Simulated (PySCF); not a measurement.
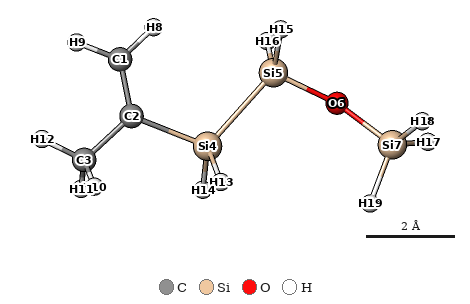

Figure 1. The structure as given in the input (ball-and-stick view, seen on its broad side; atoms are numbered from 1 in the order of the input). Bond lengths as drawn: C–C 1.33 to 1.50 Å, C–H 1.08 to 1.09 Å, C–Si 1.89 Å, H–Si 1.46 to 1.48 Å, O–Si 1.61 to 1.63 Å and Si–Si 2.30 Å.

NMR shielding calculation, with input and output: C3H12OSi3

- system: C3H12OSi3
- method: GIAO OLYP/6-31G NMR shielding, non-relativistic, gas phase (PySCF 2.14.0)

The run did not end well. The geometry comes from this level: GFN2-xTB. It belongs to a series of runs on one base structure; here: OLYP/6-31G; aux def2-universal-jkfit; damp 0.2.

## Input file
```
{"job": {"kind": "nmr", "xc": "OLYP", "basis": "6-31G", "pop": false, "scf": {"aux": "def2-universal-jkfit", "damp": 0.2}}, "charge": 0, "multiplicity": 1}
C     -2.411366     1.092870     0.721308
C     -2.052944    -0.061683     0.175927
C     -3.076515    -1.080746    -0.216308
Si    -0.244546    -0.516556    -0.155143
Si     1.166339     1.204348     0.430564
O      2.683670     0.690460     0.145432
Si     3.985241    -0.263535     0.134399
H     -1.687701     1.840203     1.006029
H     -3.445508     1.347092     0.907232
H     -2.884239    -2.019967     0.299376
H     -3.011365    -1.278315    -1.285026
H     -4.086441    -0.749853     0.019898
H      0.000966    -1.787275     0.561881
H     -0.169798    -0.906327    -1.579470
H      1.153698     1.598690     1.846601
H      1.093526     2.429308    -0.374500
H      4.908641     0.370344    -0.801372
H      4.511327    -0.309647     1.497285
H      3.557211    -1.590159    -0.311248
```

The first line tells a small driver script what to run in PySCF; the rest is the geometry in Å.

Run on 1 CPU thread, shared host.

Command:
```bash
OMP_NUM_THREADS=1 python <driver script> task.json out
```

## Log
```
damping 0.20 in the first 6 cycles
final grid: 145080 points
cycle   1  E = -1064.7385554234  dE =  6.130e-01  |g| = 9.821e-01  |ddm| = 3.972e+00
cycle   2  E = -1064.4343115921  dE =  3.042e-01  |g| = 1.556e+00  |ddm| = 2.811e+00
cycle   3  E = -1064.1864701778  dE =  2.478e-01  |g| = 1.905e+00  |ddm| = 3.394e+00
cycle   4  E = -1059.1062751254  dE =  5.080e+00  |g| = 3.652e+00  |ddm| = 1.226e+01
cycle   5  E = -1036.5627111169  dE =  2.254e+01  |g| = 6.753e+00  |ddm| = 1.662e+01
cycle   6  E = -871.1833485450  dE =  1.654e+02  |g| = 9.996e+00  |ddm| = 4.135e+01
cycle   7  E = -747.5573742972  dE =  1.236e+02  |g| = 5.809e+00  |ddm| = 1.190e+02
cycle   8  E = -851.1561574341  dE = -1.036e+02  |g| = 7.812e+00  |ddm| = 1.335e+02
cycle   9  E = -972.0267473695  dE = -1.209e+02  |g| = 7.816e+00  |ddm| = 4.087e+01
cycle  10  E = -980.1154939595  dE = -8.089e+00  |g| = 8.170e+00  |ddm| = 2.729e+01
[... 60 cycles left out ...]
cycle  71  E = -981.8951560691  dE = -1.260e+02  |g| = 8.229e+00  |ddm| = 7.583e+01
cycle  72  E = -986.1853545957  dE = -4.290e+00  |g| = 7.675e+00  |ddm| = 1.730e+01
cycle  73  E = -984.3685395562  dE =  1.817e+00  |g| = 7.733e+00  |ddm| = 5.263e+00
cycle  74  E = -984.9117989911  dE = -5.433e-01  |g| = 7.703e+00  |ddm| = 2.160e+00
cycle  75  E = -984.8267536015  dE =  8.505e-02  |g| = 7.757e+00  |ddm| = 2.644e+00
cycle  76  E = -983.5203135550  dE =  1.306e+00  |g| = 7.863e+00  |ddm| = 4.405e+00
cycle  77  E = -984.1539598114  dE = -6.336e-01  |g| = 7.915e+00  |ddm| = 3.582e+00
cycle  78  E = -985.7973076910  dE = -1.643e+00  |g| = 8.026e+00  |ddm| = 6.023e+00
cycle  79  E = -856.3199785166  dE =  1.295e+02  |g| = 6.541e+00  |ddm| = 8.114e+01
cycle  80  E = -979.8625813833  dE = -1.235e+02  |g| = 8.530e+00  |ddm| = 7.759e+01
SCF not converged, last energy = -979.8625813833
```

## Outcome

| quantity | value |
| --- | --- |
| outcome | not converged |
| total energy | −979.862581 hartree |
| HOMO | −26.14 eV |
| LUMO | −24.94 eV |
| dipole moment | 413.09 D |
| wall time | 3.9 min |
| peak memory | 0.49 GiB |

## What went wrong

Settings chosen away from the usual ones: OLYP/6-31G; aux def2-universal-jkfit; damp 0.2. The run did not converge. At least one of its steps failed, so the values that rest on that step are not results.

Hardware used: one thread of Intel Xeon at 2.5 GHz. The machine was shared with other jobs.
